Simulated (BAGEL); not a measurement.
**C3H4F2 (SMILES C/C(F)=C/F) at HF/6-31G(d) (density fitting with qzvpp-jkfit, spherical functions)**

What is the energy change on altering one bond length of C3H4F2 at HF/6-31G* (density fitting with qzvpp-jkfit, spherical functions)? 

Program for the calculation: BAGEL 1.2.2.

3 further runs of the same task are left out: 1 that didn't finish, 2 set aside as unsound or not needed.

## 1. The molecule

C3H4F2: 9 atoms, total charge 0, spin state singlet. As SMILES, `C/C(F)=C/F`. The shape is that of a PBE0-D4/def2-TZVP optimisation.

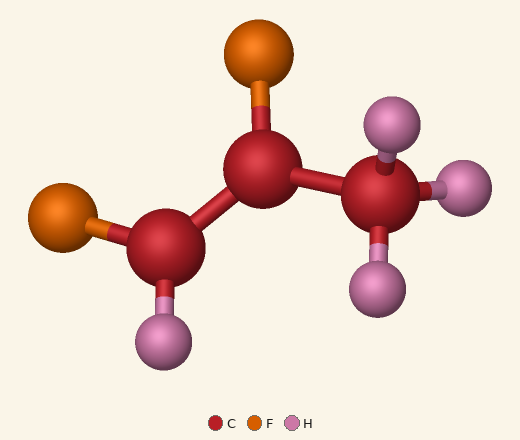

The structure, seen from a chosen angle (carbon red, fluorine orange, hydrogen pink).

## 2. A single-point energy at HF/6-31G(d) (density fitting with qzvpp-jkfit, spherical functions)

Input file job.json:

```json
{ "bagel" : [

{
  "title" : "molecule",
  "basis" : "6-31gs.json",
  "df_basis" : "qzvpp-jkfit",
  "angstrom" : true,
  "geometry" : [
    { "atom" : "C", "xyz" : [    0.766000,   -0.538500,    0.678800 ] },
    { "atom" : "C", "xyz" : [    0.118800,    0.302000,   -0.350000 ] },
    { "atom" : "F", "xyz" : [    0.973700,    0.962100,   -1.142100 ] },
    { "atom" : "C", "xyz" : [   -1.184900,    0.440400,   -0.533100 ] },
    { "atom" : "F", "xyz" : [   -1.690600,    1.221500,   -1.488200 ] },
    { "atom" : "H", "xyz" : [    1.405700,   -1.291600,    0.210700 ] },
    { "atom" : "H", "xyz" : [    1.392600,    0.072900,    1.333800 ] },
    { "atom" : "H", "xyz" : [    0.016700,   -1.045800,    1.286400 ] },
    { "atom" : "H", "xyz" : [   -1.924000,   -0.065400,    0.072700 ] }
  ]
},
{ "title" : "hf" },
{ "title" : "print", "file" : "orbitals.molden", "orbitals" : true }

]}
```

The basis set 6-31G* is read from a file made from the Basis Set Exchange's data (not shown).

Launch:

```bash
$ BAGEL_NUM_THREADS=1 BAGEL job.json > job.out
```

Output:

```text
* using 1 threads per process

  ===============================================================
  ===============================================================

  *** Geometry ***

  { "atom" : "C", "xyz" : [      1.447530,     -1.017618,      1.282746 ] },
  { "atom" : "C", "xyz" : [      0.224499,      0.570697,     -0.661404 ] },
  { "atom" : "F", "xyz" : [      1.840026,      1.818106,     -2.158256 ] },
  { "atom" : "C", "xyz" : [     -2.239136,      0.832235,     -1.007413 ] },
  { "atom" : "F", "xyz" : [     -3.194771,      2.308300,     -2.812290 ] },
  { "atom" : "H", "xyz" : [      2.656388,     -2.440770,      0.398165 ] },
  { "atom" : "H", "xyz" : [      2.631633,      0.137761,      2.520517 ] },
  { "atom" : "H", "xyz" : [      0.031558,     -1.976276,      2.430944 ] },
  { "atom" : "H", "xyz" : [     -3.635833,     -0.123588,      0.137383 ] },

  Number of auxiliary basis functions:      451

  Since a DF basis is specified, we compute 2- and 3-index integrals:
    o Being stored without compression. Storage requirement is 0.022 GB

  Number of basis functions:       78
  Number of electrons      :       40

    * METHOD: MOLECULE                             0.21

  *** RHF ***

  === Nuclear Repulsion ===
   173.5634553076

      * DIIS with orbital gradients will be used.

  === RHF iteration (6-31gs.json) ===
      0       -314.58887480          0.01892933           0.05
      1       -314.71375714          0.01110845           0.05
      2       -314.76104087          0.00193380           0.05
      3       -314.76299924          0.00036205           0.04
      4       -314.76308072          0.00010302           0.05
      5       -314.76308922          0.00003540           0.04
      6       -314.76309002          0.00001453           0.05
      7       -314.76309016          0.00000357           0.04
      8       -314.76309017          0.00000179           0.05
      9       -314.76309017          0.00000053           0.04
     10       -314.76309017          0.00000017           0.05
     11       -314.76309017          0.00000008           0.05
     12       -314.76309017          0.00000003           0.05
     13       -314.76309017          0.00000001           0.05
     14       -314.76309017          0.00000000           0.05
    * SCF iteration converged.

    * Permanent dipole moment:
           (    0.016767,     0.761246,    -0.924724) a.u.

    * METHOD: HF                                   0.84

    * METHOD: PRINT                                0.01

  ===============================================================
```

It took 1.2 s on 1 thread of Intel Xeon 6975P-C (Granite Rapids), shared host; peak memory 0.1 GiB.

## 3. The distorted shape, same level

Input file input.json:

```json
{ "bagel" : [

{
  "title" : "molecule",
  "basis" : "6-31gs.json",
  "df_basis" : "qzvpp-jkfit",
  "angstrom" : true,
  "geometry" : [
    { "atom" : "C", "xyz" : [    1.283740,   -1.210874,    1.501808 ] },
    { "atom" : "C", "xyz" : [    0.118800,    0.302000,   -0.350000 ] },
    { "atom" : "F", "xyz" : [    0.973700,    0.962100,   -1.142100 ] },
    { "atom" : "C", "xyz" : [   -1.184900,    0.440400,   -0.533100 ] },
    { "atom" : "F", "xyz" : [   -1.690600,    1.221500,   -1.488200 ] },
    { "atom" : "H", "xyz" : [    1.923440,   -1.963974,    1.033708 ] },
    { "atom" : "H", "xyz" : [    1.910340,   -0.599474,    2.156808 ] },
    { "atom" : "H", "xyz" : [    0.534440,   -1.718174,    2.109408 ] },
    { "atom" : "H", "xyz" : [   -1.924000,   -0.065400,    0.072700 ] }
  ]
},
{
  "title" : "hf"
},
{
  "title" : "print",
  "file" : "orbitals.molden",
  "orbitals" : true
}

]}
```

The basis set 6-31G* is read from a file made from the Basis Set Exchange's data (not shown).

Launch:

```bash
$ BAGEL_NUM_THREADS=1 BAGEL input.json > input.out
```

Output:

```text
* using 1 threads per process

  ===============================================================
  ===============================================================

  *** Geometry ***

  { "atom" : "C", "xyz" : [      2.425917,     -2.288220,      2.838006 ] },
  { "atom" : "C", "xyz" : [      0.224499,      0.570697,     -0.661404 ] },
  { "atom" : "F", "xyz" : [      1.840026,      1.818106,     -2.158256 ] },
  { "atom" : "C", "xyz" : [     -2.239136,      0.832235,     -1.007413 ] },
  { "atom" : "F", "xyz" : [     -3.194771,      2.308300,     -2.812290 ] },
  { "atom" : "H", "xyz" : [      3.634775,     -3.711373,      1.953425 ] },
  { "atom" : "H", "xyz" : [      3.610019,     -1.132842,      4.075776 ] },
  { "atom" : "H", "xyz" : [      1.009945,     -3.246878,      3.986203 ] },
  { "atom" : "H", "xyz" : [     -3.635833,     -0.123588,      0.137383 ] },

  Number of auxiliary basis functions:      451

  Since a DF basis is specified, we compute 2- and 3-index integrals:
    o Being stored without compression. Storage requirement is 0.022 GB

  Number of basis functions:       78
  Number of electrons      :       40

    * METHOD: MOLECULE                             0.20

  *** RHF ***

  === Nuclear Repulsion ===
   155.0705626351

      * DIIS with orbital gradients will be used.

  === RHF iteration (6-31gs.json) ===
      0       -314.38443271          0.01896616           0.05
      1       -314.50082199          0.01244891           0.04
      2       -314.56013906          0.00212417           0.05
      3       -314.56292086          0.00074680           0.04
      4       -314.56320873          0.00021361           0.05
      5       -314.56324898          0.00007840           0.04
      6       -314.56325358          0.00002429           0.05
      7       -314.56325418          0.00000834           0.04
      8       -314.56325422          0.00000436           0.04
      9       -314.56325423          0.00000145           0.04
     10       -314.56325424          0.00000073           0.04
     11       -314.56325424          0.00000030           0.05
     12       -314.56325424          0.00000014           0.04
     13       -314.56325424          0.00000005           0.04
     14       -314.56325424          0.00000002           0.04
     15       -314.56325424          0.00000001           0.05
    * SCF iteration converged.

    * Permanent dipole moment:
           (   -0.328913,     1.151004,    -1.402346) a.u.

    * METHOD: HF                                   0.83

    * METHOD: PRINT                                0.01

  ===============================================================
```

It took 1.2 s on 1 thread of Intel Xeon 6975P-C (Granite Rapids), shared host; peak memory 0.1 GiB.

## 4. Results

At HF/6-31G* (density fitting with qzvpp-jkfit, spherical functions):

```
                                                         quantity          value
                                        first shape: total energy  -314.76309 Eh
                                       first shape: dipole moment         3.04 D
                                         first shape: HOMO energy       -9.86 eV
                                         first shape: LUMO energy        5.24 eV
                                       first shape: HOMO–LUMO gap       15.10 eV
                                    distorted shape: total energy  -314.56325 Eh
                                   distorted shape: dipole moment         4.69 D
                                     distorted shape: HOMO energy       -9.78 eV
                                     distorted shape: LUMO energy        0.80 eV
                                   distorted shape: HOMO–LUMO gap       10.58 eV
energy change with the C1–C2 bond stretched from 1.478 to 2.660 Å       5.438 eV
```

With the C1–C2 bond stretched from 1.478 to 2.660 Å the energy rises by 5.44 eV (525 kJ/mol). The first shape isn't relaxed at this level, so the change isn't measured from a minimum. A restricted reference can't describe the breaking bond well at this length.
